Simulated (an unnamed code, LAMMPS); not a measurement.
# Structural relaxation of a frame of liquid Al2O3 from 2363 K (130 atoms), part 2 of 3

How does a frame of liquid Al2O3 from 2363 K (130 atoms) relax, and what do bonds, charges and levels look like afterwards?

unnamed code; Kohn-Sham DFT, PBE, PAW (set soft_2), plane waves.

The cell: 52 Al and 78 O. The starting topology of bonds comes from the classical model. The Brillouin zone is sampled at Γ only, in a cell whose shortest periodic width is 11 Å.

So far. Step 3 (Single point at the start): Neighbours are counted within 2.49 Å (O-Al).

## Step 4: Relaxation

The atoms are relaxed in the fixed cell, aiming at the force tolerance of the input.

Contents of input.yaml:

```yaml
crystal:
  lattice:
    - [11.4492, 0.0, 0.0]
    - [0.0, 11.4492, 0.0]
    - [0.0, 0.0, 11.4492]
  atoms:
    [... the 130 atom lines of step 3 ...]
kpoints:
  mp_grid: { grid: [1, 1, 1] }
hamiltonian:
  xc: pbe
scf:
  occupations: { method: fermi_dirac, width: 0.204 }
output:
  forces: true
relax:
  f_tol: 0.03
  max_steps: 200
```

Started as:

```bash
> dft run input.yaml --threads 4 --pin off --max-ram 8192MiB --backend cpu --events-out ev --progress --plain --runs-dir out
```

Numbers of over 12 decimals in the logs are rounded to 6 here.

The log of the run:

```text
[...]
Crystal: 130 atoms, lattice volume = 1500.809 Å³
Basis set: ecut = 420 eV, 29423 PW (Γ), exchange–correlation on 160×160×160 points (8 copies of the dense FFT grid, shifted against one another)
Bands: 460, of which v1, the nominal top of the filled ones, is band 312 counted from 1 (311 counted from 0)
Symmetry: 1 space group operations
[...]
k-points: 1
[...]
SCF iter   1: F=—  HF=-72330.036847 eV  |F-HF|=—  |Δ(HF+E_count)|=         —  Δρ=3.35e-3  dr2=2.45e-1  ethr=1.77e-3  ⟨swp⟩=5.0  Hψ=1949  notcnv=0  defer=68
[...]
SCF iter   7: F=-72330.009376 eV  HF=-72330.009377 eV  |F-HF|=8.82e-7  |Δ(HF+E_count)|=   2.54e-5  Δρ=3.14e-5  dr2=1.53e-5  ethr=3.61e-9  ⟨swp⟩=4.0  Hψ=1140  notcnv=0
SCF 1 converged in 7 iterations: F = -72330.009376 eV  dr2 = 1.53e-5
[...]
relax step   1: F+E_penalty+E_count = -72330.00937625 eV  Δ(F+E_penalty+E_count) = +0.000e0 eV  max|allowed force component| = 1.045e1 eV/Å  Δτ_max = 0.0000 Å  (7 SCF iters, dr2 threshold 2.25e-5 eV, accepted)
[...]
relax step   2: F+E_penalty+E_count = -72351.74390218 eV  Δ(F+E_penalty+E_count) = -2.173e1 eV  max|allowed force component| = 5.756e0 eV/Å  Δτ_max = 0.1901 Å  (8 SCF iters, dr2 threshold 1.00e-4 eV, accepted)
[...]
relax step   3: F+E_penalty+E_count = -72366.84448184 eV  Δ(F+E_penalty+E_count) = -1.510e1 eV  max|allowed force component| = 2.228e0 eV/Å  Δτ_max = 0.1910 Å  (8 SCF iters, dr2 threshold 1.00e-4 eV, accepted)
relax step   4: F+E_penalty+E_count = -72373.42420891 eV  Δ(F+E_penalty+E_count) = -6.580e0 eV  max|allowed force component| = 1.171e0 eV/Å  Δτ_max = 0.1950 Å  (8 SCF iters, dr2 threshold 1.00e-4 eV, accepted)
relax step   5: F+E_penalty+E_count = -72376.53341372 eV  Δ(F+E_penalty+E_count) = -3.109e0 eV  max|allowed force component| = 1.085e0 eV/Å  Δτ_max = 0.1978 Å  (6 SCF iters, dr2 threshold 1.00e-4 eV, accepted)
relax step   6: F+E_penalty+E_count = -72378.52068436 eV  Δ(F+E_penalty+E_count) = -1.987e0 eV  max|allowed force component| = 1.005e0 eV/Å  Δτ_max = 0.2000 Å  (7 SCF iters, dr2 threshold 1.00e-4 eV, accepted)
relax step   7: F+E_penalty+E_count = -72379.87943991 eV  Δ(F+E_penalty+E_count) = -1.359e0 eV  max|allowed force component| = 6.515e-1 eV/Å  Δτ_max = 0.1949 Å  (7 SCF iters, dr2 threshold 1.00e-4 eV, accepted)
relax step   8: F+E_penalty+E_count = -72380.62595783 eV  Δ(F+E_penalty+E_count) = -7.465e-1 eV  max|allowed force component| = 5.505e-1 eV/Å  Δτ_max = 0.1921 Å  (6 SCF iters, dr2 threshold 1.00e-4 eV, accepted)
relax step   9: F+E_penalty+E_count = -72381.38887037 eV  Δ(F+E_penalty+E_count) = -7.629e-1 eV  max|allowed force component| = 4.028e-1 eV/Å  Δτ_max = 0.2000 Å  (6 SCF iters, dr2 threshold 1.00e-4 eV, accepted)
relax step  10: F+E_penalty+E_count = -72381.86464507 eV  Δ(F+E_penalty+E_count) = -4.758e-1 eV  max|allowed force component| = 2.993e-1 eV/Å  Δτ_max = 0.2000 Å  (6 SCF iters, dr2 threshold 8.68e-5 eV, accepted)
relax step  11: F+E_penalty+E_count = -72382.16470112 eV  Δ(F+E_penalty+E_count) = -3.001e-1 eV  max|allowed force component| = 2.455e-1 eV/Å  Δτ_max = 0.2000 Å  (6 SCF iters, dr2 threshold 4.79e-5 eV, accepted)
relax step  12: F+E_penalty+E_count = -72382.36446811 eV  Δ(F+E_penalty+E_count) = -1.998e-1 eV  max|allowed force component| = 4.026e-1 eV/Å  Δτ_max = 0.1932 Å  (6 SCF iters, dr2 threshold 3.33e-5 eV, accepted)
relax step  13: F+E_penalty+E_count = -72382.61040475 eV  Δ(F+E_penalty+E_count) = -2.459e-1 eV  max|allowed force component| = 7.252e-1 eV/Å  Δτ_max = 0.2000 Å  (6 SCF iters, dr2 threshold 1.00e-4 eV, accepted)
relax step  14: F+E_penalty+E_count = -72382.81505809 eV  Δ(F+E_penalty+E_count) = -2.047e-1 eV  max|allowed force component| = 5.100e-1 eV/Å  Δτ_max = 0.1943 Å  (6 SCF iters, dr2 threshold 1.00e-4 eV, accepted)
relax step  15: F+E_penalty+E_count = -72383.08195352 eV  Δ(F+E_penalty+E_count) = -2.669e-1 eV  max|allowed force component| = 3.633e-1 eV/Å  Δτ_max = 0.2000 Å  (6 SCF iters, dr2 threshold 1.00e-4 eV, accepted)
relax step  16: F+E_penalty+E_count = -72383.20005853 eV  Δ(F+E_penalty+E_count) = -1.181e-1 eV  max|allowed force component| = 1.488e-1 eV/Å  Δτ_max = 0.2000 Å  (6 SCF iters, dr2 threshold 6.53e-5 eV, accepted)
relax step  17: F+E_penalty+E_count = -72383.21360940 eV  Δ(F+E_penalty+E_count) = -1.355e-2 eV  max|allowed force component| = 5.478e-2 eV/Å  Δτ_max = 0.0443 Å  (6 SCF iters, dr2 threshold 3.71e-6 eV, accepted)
[...]
relax step  18: F+E_penalty+E_count = -72383.21455252 eV  Δ(F+E_penalty+E_count) = -9.431e-4 eV  max|allowed force component| = 1.464e-2 eV/Å  Δτ_max = 0.0090 Å  (7 SCF iters, accepted)
SCF converged after 7 iterations
Free energy (F): -72383.214553 eV
[...]
Internal energy: -72383.210270 eV  (E = F + TS)
E sigma→0 (E₀):  -72383.212411 eV
Entropy (-TS):   -0.004283 eV (-0.033 meV/atom)
Fermi energy:    6.430627 eV
[...]
--- Forces (eV/Å), atoms counted from 1 ---
  atom   1  Al     0.00461690     0.00169705    -0.00070054
  atom   2  Al     0.00104047    -0.00130177    -0.00025535
  atom   3  Al     0.00019489     0.00006742     0.00325501
  atom   4  Al     0.00162841     0.00182896    -0.00064990
  atom   5  Al     0.00083830    -0.00002806     0.00092726
  atom   6  Al     0.00327510    -0.00108728     0.00233209
  atom   7  Al     0.00292851     0.00285256     0.00205460
  atom   8  Al     0.00171681    -0.00287308     0.00239234
  atom   9  Al     0.00085716     0.00139449     0.00082937
  atom  10  Al     0.00069203    -0.00012486    -0.00003999
  atom  11  Al    -0.00197153     0.00077388    -0.00250709
  atom  12  Al    -0.00026917    -0.00837135    -0.00553452
  atom  13  Al     0.00133604     0.00286568    -0.00211898
  atom  14  Al     0.00131448    -0.00396614    -0.00017160
[...]
atom 129  O     -0.00035046    -0.00052901     0.00008624
  atom 130  O     -0.00070175     0.00126672    -0.00071222
  max |Σ_I F_I| component: 2.00e-4 eV/Å
--- Relaxed structure (18 steps of the walk, 18 accepted, 0 SCFs on fresh bases) ---
  F+E_penalty+E_count = -72383.21455252 eV   max|allowed force component| = 1.464e-2 eV/Å
  atoms:
    - { symbol: Al, position: [0.693086, 0.834982, 1.021174] }
    - { symbol: Al, position: [0.174571, 0.238859, 0.565265] }
    - { symbol: Al, position: [0.985263, 0.114275, 0.813231] }
    - { symbol: Al, position: [0.649687, 0.740698, 0.423823] }
[...]
- { symbol: O, position: [0.720918, 0.318695, 0.716591] }
```

Elapsed: 3.9 min, on 4 threads of Arm Neoverse V2, shared host; peak memory 2 GiB.

Step by step:

| step | energy less that of the first step (eV) | largest force component (eV/Å) |
| --- | --- | --- |
| 1 | 0.0000 | 10.4548 |
| 2 | -21.7345 | 5.7561 |
| 3 | -36.8351 | 2.2281 |
| 4 | -43.4148 | 1.1713 |
| 5 | -46.5240 | 1.0846 |
| 6 | -48.5113 | 1.0045 |
| 7 | -49.8701 | 0.6515 |
| 8 | -50.6166 | 0.5505 |
| 9 | -51.3795 | 0.4028 |
| 10 | -51.8553 | 0.2993 |
| 11 | -52.1553 | 0.2455 |
| 12 | -52.3551 | 0.4026 |
| 13 | -52.6010 | 0.7252 |
| 14 | -52.8057 | 0.5100 |
| 15 | -53.0726 | 0.3633 |
| 16 | -53.1907 | 0.1488 |
| 17 | -53.2042 | 0.0548 |
| 18 | -53.2052 | 0.0146 |

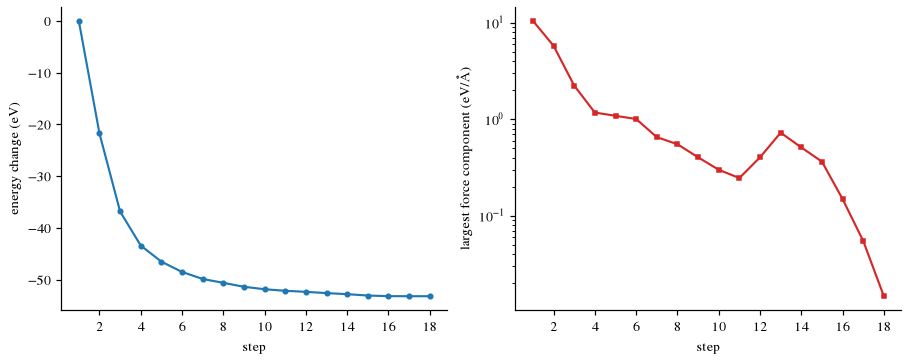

Energy and largest force along the relaxation.

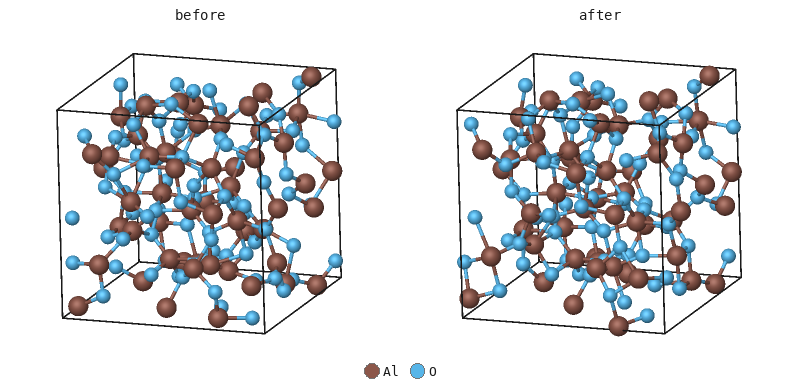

Before and after, at one scale. Bonds to atoms that aren't drawn are left out.

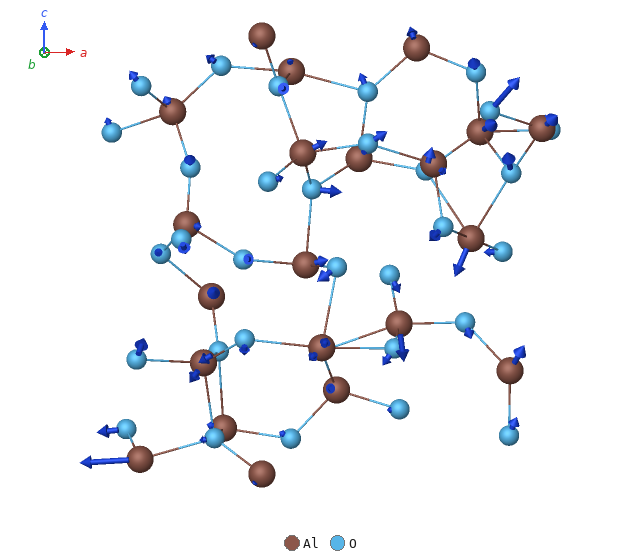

Displacements in the relaxation, scaled; the longest in the cell stands for 1.29 Å. Drawn is a slice 4 Å thick, seen along the normal of the ac plane. Bonds to atoms that aren't drawn are left out.

The atoms that moved most (Å):

| atom | dx | dy | dz | length |
| --- | --- | --- | --- | --- |
| Al32 | -1.268 | 0.215 | -0.089 | 1.290 |
| O126 | -0.962 | 0.351 | 0.615 | 1.194 |
| O104 | 0.965 | 0.343 | -0.582 | 1.178 |
| O74 | 0.612 | -0.499 | 0.783 | 1.112 |
| O71 | 0.637 | 0.371 | -0.678 | 1.002 |
| Al7 | -0.827 | -0.322 | 0.155 | 0.901 |
| Al49 | -0.727 | 0.260 | 0.290 | 0.825 |
| Al8 | -0.323 | -0.137 | -0.722 | 0.803 |

The relaxation changed the energy by -409 meV/atom, and atoms moved by 0.48 Å r.m.s., 1.3 Å at most.

## Step 5: Local order after relaxation

Bonds before and after, by the cutoffs listed below:

| pair | bonds before | bonds after | mean before (Å) | mean after (Å) | spread before (Å) | spread after (Å) |
| --- | --- | --- | --- | --- | --- | --- |
| O-Al | 230 | 229 | 1.888 | 1.840 | 0.212 | 0.096 |

Density 2.93 g/cm³, 11.54 Å³ an atom.

Pair distribution functions g(r), in bins of 0.2 Å:

| r (Å) | total | O-O | O-Al | Al-Al |
| --- | --- | --- | --- | --- |
| 1.60 | 0.03 | 0.00 | 0.05 | 0.00 |
| 1.80 | 3.94 | 0.00 | 8.21 | 0.00 |
| 2.00 | 0.77 | 0.00 | 1.60 | 0.00 |
| 2.20 | 0.09 | 0.00 | 0.19 | 0.00 |
| 2.40 | 0.19 | 0.49 | 0.00 | 0.07 |
| 2.60 | 0.68 | 1.63 | 0.06 | 0.38 |
| 2.80 | 1.28 | 2.81 | 0.23 | 1.02 |
| 3.00 | 1.66 | 2.88 | 0.41 | 2.65 |
| 3.20 | 1.16 | 1.04 | 0.70 | 2.81 |
| 3.40 | 1.04 | 0.69 | 1.14 | 1.54 |
| 3.60 | 0.87 | 0.45 | 1.23 | 0.75 |
| 3.80 | 0.87 | 0.63 | 1.19 | 0.49 |
| 4.00 | 0.83 | 0.55 | 1.11 | 0.61 |
| 4.20 | 0.97 | 0.42 | 1.50 | 0.59 |
| 4.40 | 1.04 | 0.56 | 1.50 | 0.73 |
| 4.60 | 1.12 | 1.01 | 1.32 | 0.78 |
| 4.80 | 1.02 | 1.25 | 0.81 | 1.12 |
| 5.00 | 0.98 | 1.48 | 0.64 | 0.85 |
| 5.20 | 1.01 | 1.46 | 0.64 | 1.11 |
| 5.40 | 1.03 | 1.30 | 0.69 | 1.44 |
| 5.60 | 1.01 | 1.08 | 0.86 | 1.30 |

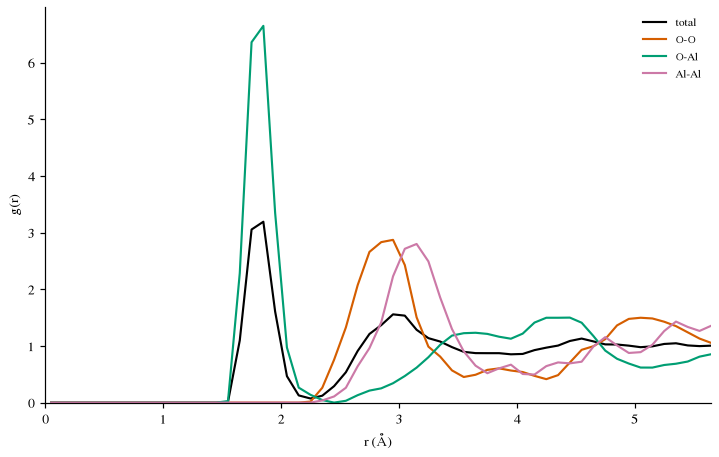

Pair distribution functions, lightly smoothed.

Bonds by pair of elements; cutoffs follow the first minimum of g(r), held within bounds set by covalent radii, and pairs that aren't listed don't count as bonded:

| pair A-B | cutoff (Å) | bonds | mean length (Å) | spread (Å) | shortest (Å) | B about A | A about B |
| --- | --- | --- | --- | --- | --- | --- | --- |
| O-Al | 2.43 | 229 | 1.84 | 0.096 | 1.69 | 2.94 | 4.40 |

How many atoms have how many bonded neighbours:

| element | mean | 2 | 3 | 4 | 5 | 6 |
| --- | --- | --- | --- | --- | --- | --- |
| Al | 4.40 | 0 | 0 | 36 | 11 | 5 |
| O | 2.94 | 8 | 67 | 3 | 0 | 0 |

Bond angles, per cent of each kind in bins of 5°:

| angle (°) | O-Al-O | Al-O-Al |
| --- | --- | --- |
| 65–70 | 0.2 | 0.0 |
| 70–75 | 0.5 | 0.4 |
| 75–80 | 2.0 | 0.4 |
| 80–85 | 8.2 | 0.4 |
| 85–90 | 8.7 | 2.6 |
| 90–95 | 9.7 | 9.7 |
| 95–100 | 11.7 | 7.9 |
| 100–105 | 9.5 | 3.5 |
| 105–110 | 10.7 | 4.9 |
| 110–115 | 12.5 | 14.5 |
| 115–120 | 7.5 | 12.3 |
| 120–125 | 5.7 | 13.2 |
| 125–130 | 2.5 | 11.0 |
| 130–135 | 1.0 | 7.0 |
| 135–140 | 0.7 | 2.6 |
| 140–145 | 1.2 | 3.1 |
| 145–150 | 0.0 | 1.8 |
| 150–155 | 0.0 | 3.1 |
| 155–160 | 1.8 | 0.4 |
| 160–165 | 1.8 | 0.4 |
| 165–170 | 1.8 | 0.0 |
| 170–175 | 1.5 | 0.4 |
| 175–180 | 0.7 | 0.0 |

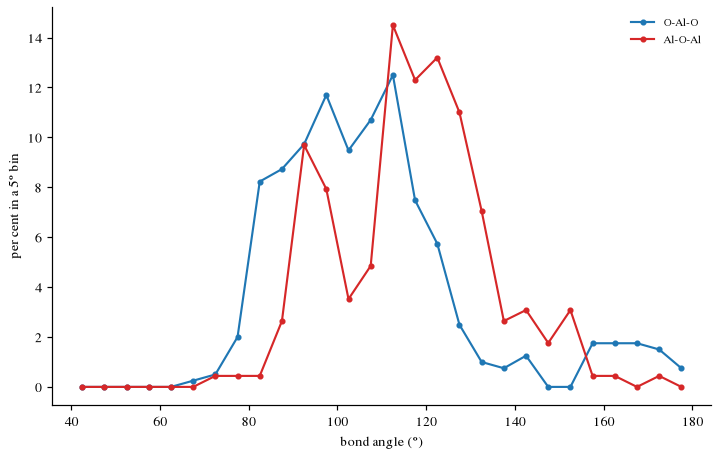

Distributions of the most common bond angles.

Bond angles (no mean is given where the spread exceeds 20°):

| angle | count | mean (°) | spread (°) |
| --- | --- | --- | --- |
| O-Al-O | 401 | - | - |
| Al-O-Al | 227 | 117 | 17.1 |

Oxygen atoms by the number of network formers (Si, P, Ge, B, Al, As, Ga) bound to them:

| network formers bound to O | O atoms | per cent |
| --- | --- | --- |
| 0 | 0 | 0 |
| 1 | 0 | 0 |
| 2 | 8 | 10.3 |
| 3 | 67 | 85.9 |
| 4 | 3 | 3.8 |

Network units: each former by its oxygen neighbours and how many of them bridge to another former:

| former | O neighbours | bridging O | atoms |
| --- | --- | --- | --- |
| Al | 4 | 4 | 36 |
| Al | 5 | 5 | 11 |
| Al | 6 | 6 | 5 |

Bond length by coordination (bonds to H left out):

| element | coordination | atoms | mean bond length (Å) |
| --- | --- | --- | --- |
| Al | 4 | 36 | 1.79 |
| Al | 5 | 11 | 1.89 |
| Al | 6 | 5 | 1.97 |
| O | 2 | 8 | 1.73 |
| O | 3 | 67 | 1.84 |
| O | 4 | 3 | 1.96 |

Rings of the network by King's shortest-path rule, up to 12 atoms, one path for each pair of neighbours; H, halogens, alkali and alkaline-earth atoms are left out, and the last column divides by all other atoms, bonded or not:

| ring size (atoms) | rings | per network atom |
| --- | --- | --- |
| 4 | 29 | 0.223 |
| 6 | 72 | 0.554 |
| 8 | 100 | 0.769 |
| 10 | 41 | 0.315 |
| 12 | 1 | 0.008 |

First main peaks of g(r), for some of the pairs, lie near 2.9 Å (O-O), 1.8 Å (O-Al) and 3.1 Å (Al-Al). With the cutoffs above, 69 % of Al atoms have 4 and 86 % of O atoms have 3 bonded neighbours. 10 % of the oxygens bridge two formers (Al) and 0 % are non-bridging; 86 % join three; 4 % join four. The commonest Al unit has 4 oxygens, 4 of them shared with other formers (36 of 52 atoms). Bonds at O atoms with 2 neighbours average 1.73 Å, against 1.96 Å at those with 4. Rings of 8 atoms are the most common (41 % of those counted); sizes run from 4 to 12, where the search stops.

(Continued in part 3 of 3.)

[Logs are printed without paths, hosts, clocks, repeated set-up lines and the standing remarks that a program may print on its own settings, such as how far it seeks lower states.]

[Hosts, paths, dates, database ids (printed as entryN), source tags and the programs' standing remarks are cut or masked in the printed files.]
